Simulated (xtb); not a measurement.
**C2H7ClSi (SMILES CC([SiH3])Cl) at GFN0-xTB**

Aim: the energy difference between two shapes of C2H7ClSi at GFN0-xTB, from 2 runs. 

The calculation is run with xtb 6.7.1.

4 further runs of the same task are left out: 1 for a known fault of the program, 2 that didn't finish, 1 set aside as unsound or not needed.

**1. The molecule**

The species is C2H7ClSi (11 atoms), meant as a singlet with charge 0. As SMILES, `CC([SiH3])Cl`. The shape was relaxed beforehand at GFN2-xTB.

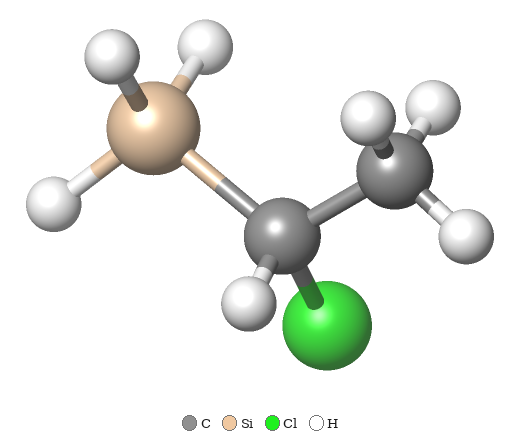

The structure, seen from a chosen angle (carbon grey, silicon light orange, chlorine green, hydrogen white).

**2. Energy and gradient at GFN0-xTB**

Contents of input.xyz:

```xyz
11

C     -0.718930     1.221290    -0.074690
C     -0.214930    -0.102660    -0.611170
Si     1.016770    -1.011410     0.540440
Cl    -1.611630    -1.219470    -0.831270
H     -1.444760     1.671440    -0.750660
H     -1.190820     1.087490     0.895970
H      0.120590     1.904910     0.038880
H      0.191110     0.036120    -1.614580
H      0.349570    -1.227470     1.821100
H      2.186400    -0.144490     0.703880
H      1.382020    -2.272650    -0.097200
```

Started as:

```bash
xtb input.xyz --grad --gfn 0 -P 1 > xtb.out
```

The log of the run:

```text
* xtb version 6.7.1
[...]
          :  # basis functions                  42          :
[...]
          :  # electrons                        26          :
[...]
 Zeroth order Hamiltonian       ...        0 min,  0.000 sec (  9.374%)
[...]
         ::                     SUMMARY                     ::
         :::::::::::::::::::::::::::::::::::::::::::::::::::::
         :: total energy             -14.245040935605 Eh    ::
         :: gradient norm              0.015986924587 Eh/a0 ::
         :: HOMO-LUMO gap              4.889201161017 eV    ::
         ::.................................................::
         :: H0 energy                -14.326987169461 Eh    ::
         :: repulsion energy           0.136856171462 Eh    ::
         :: electrostat energy        -0.052040744835 Eh    ::
         :: -> Gsolv                   0.000000000000 Eh    ::
         ::    -> Gsasa                0.000000000000 Eh    ::
         ::    -> Gshift               0.000000000000 Eh    ::
         :: dispersion energy         -0.002869192771 Eh    ::
         :: short-range corr.          0.000000000000 Eh    ::
         :: add. restraining           0.000000000000 Eh    ::
         :: total charge              -0.000000000000 e     ::
         :::::::::::::::::::::::::::::::::::::::::::::::::::::
[...]
        13        2.0000           -0.4143621             -11.2754 (HOMO)
        14                         -0.2346872              -6.3862 (LUMO)
[...]
     #   Z          covCN         q      C6AA      α(0)
     1   6 C        3.795    -0.341    30.979     8.022
     2   6 C        3.658    -0.129    25.997     7.398
     3  14 Si       3.760     0.483   137.746    21.679
     4  17 Cl       1.041    -0.224   104.205    15.605
     5   1 H        0.925     0.142     1.444     1.879
     6   1 H        0.925     0.133     1.516     1.925
     7   1 H        0.925     0.108     1.711     2.045
     8   1 H        0.925     0.101     1.776     2.084
     9   1 H        0.919    -0.085     5.056     3.517
    10   1 H        0.918    -0.102     5.637     3.713
    11   1 H        0.919    -0.086     5.106     3.534
[...]
          | TOTAL ENERGY              -14.245040935605 Eh   |
          | GRADIENT NORM               0.015986924587 Eh/α |
          | HOMO-LUMO GAP               4.889201161017 eV   |
           -------------------------------------------------
[...]
```

Standard error:

```text
normal termination of xtb
```

Run time: 0.03 s. Hardware: 1 thread of Intel Xeon Platinum 8488C (Sapphire Rapids), shared host.

**3. The distorted shape: the energy at GFN0-xTB**

Contents of input.inp:

```
$chrg 0
$spin 0
$end
```

Contents of in.coord:

```
$coord angs
    -0.7168730     1.3038210    -0.0121090  C
    -0.2256100    -0.1313850    -0.6036030  C
     0.9548500    -1.0095600     0.5893940  Si
    -1.5986440    -1.2221890    -0.8722710  Cl
    -1.4602360     1.7186510    -0.7413850  H
    -1.1680220     1.0798880     0.9290250  H
     0.1667980     1.9742060    -0.0030540  H
     0.1689840     0.1107890    -1.6292100  H
     0.3603990    -1.2473450     1.7460380  H
     2.1440020    -0.1849170     0.6692010  H
     1.3456540    -2.3384430    -0.0952620  H
$end
```

Started as:

```bash
xtb -I input.inp --norestart --gfn 0 -- in.coord > out.txt 2> xtb.err
```

The log of the run:

```text
* xtb version 6.7.1
[...]
          :  # basis functions                  42          :
[...]
          :  # electrons                        26          :
[...]
 Zeroth order Hamiltonian       ...        0 min,  0.000 sec (  9.609%)
[...]
         ::                     SUMMARY                     ::
         :::::::::::::::::::::::::::::::::::::::::::::::::::::
         :: total energy             -14.229295153175 Eh    ::
         :: gradient norm              0.121232981386 Eh/a0 ::
         :: HOMO-LUMO gap              4.898050180619 eV    ::
         ::.................................................::
         :: H0 energy                -14.310525828978 Eh    ::
         :: repulsion energy           0.137776551830 Eh    ::
         :: electrostat energy        -0.053681802888 Eh    ::
         :: -> Gsolv                   0.000000000000 Eh    ::
         ::    -> Gsasa                0.000000000000 Eh    ::
         ::    -> Gshift               0.000000000000 Eh    ::
         :: dispersion energy         -0.002864073140 Eh    ::
         :: short-range corr.          0.000000000000 Eh    ::
         :: add. restraining           0.000000000000 Eh    ::
         :: total charge              -0.000000000000 e     ::
         :::::::::::::::::::::::::::::::::::::::::::::::::::::
[...]
        13        2.0000           -0.4155637             -11.3081 (HOMO)
        14                         -0.2355637              -6.4100 (LUMO)
[...]
     #   Z          covCN         q      C6AA      α(0)
     1   6 C        3.744    -0.365    31.738     8.132
     2   6 C        3.639    -0.134    26.173     7.437
     3  14 Si       3.761     0.499   137.203    21.636
     4  17 Cl       1.037    -0.224   104.196    15.604
     5   1 H        0.920     0.146     1.421     1.865
     6   1 H        0.927     0.147     1.414     1.860
     7   1 H        0.922     0.117     1.640     2.003
     8   1 H        0.919     0.102     1.765     2.078
     9   1 H        0.935    -0.111     5.962     3.818
    10   1 H        0.922    -0.104     5.723     3.741
    11   1 H        0.883    -0.072     4.692     3.391
[...]
          | TOTAL ENERGY              -14.229295153175 Eh   |
          | GRADIENT NORM               0.121232981386 Eh/α |
          | HOMO-LUMO GAP               4.898050180619 eV   |
           -------------------------------------------------
[...]
```

Standard error:

```text
normal termination of xtb
```

Run time: 0.029 s. Hardware: 1 thread of Intel Xeon Platinum 8488C (Sapphire Rapids), shared host.

**4. Summary of results**

Level: GFN0-xTB.

| quantity | value |
| --- | --- |
| first shape: total energy | -14.24504 Eh |
| first shape: dipole moment | 1.58 D |
| first shape: HOMO energy | -11.28 eV |
| first shape: LUMO energy | -6.39 eV |
| first shape: HOMO–LUMO gap | 4.89 eV |
| first shape: dispersion energy | -7.53 kJ/mol |
| first shape: largest force on an atom | 0.547 eV/Å |
| first shape: mean polarisability (D4 model) | 71.4 bohr³ |
| distorted shape: total energy | -14.22930 Eh |
| distorted shape: dipole moment | 1.93 D |
| distorted shape: HOMO energy | -11.31 eV |
| distorted shape: LUMO energy | -6.41 eV |
| distorted shape: HOMO–LUMO gap | 4.90 eV |
| distorted shape: dispersion energy | -7.52 kJ/mol |
| distorted shape: mean polarisability (D4 model) | 71.6 bohr³ |
| energy change with the atoms displaced | 0.428 eV |

**Reading.** With the atoms displaced the energy rises by 0.43 eV (41.3 kJ/mol). The first shape isn't relaxed at this level, so the change isn't measured from a minimum. The largest force (first shape) is 0.55 eV/Å: the shape isn't a stationary point for this species at this level.
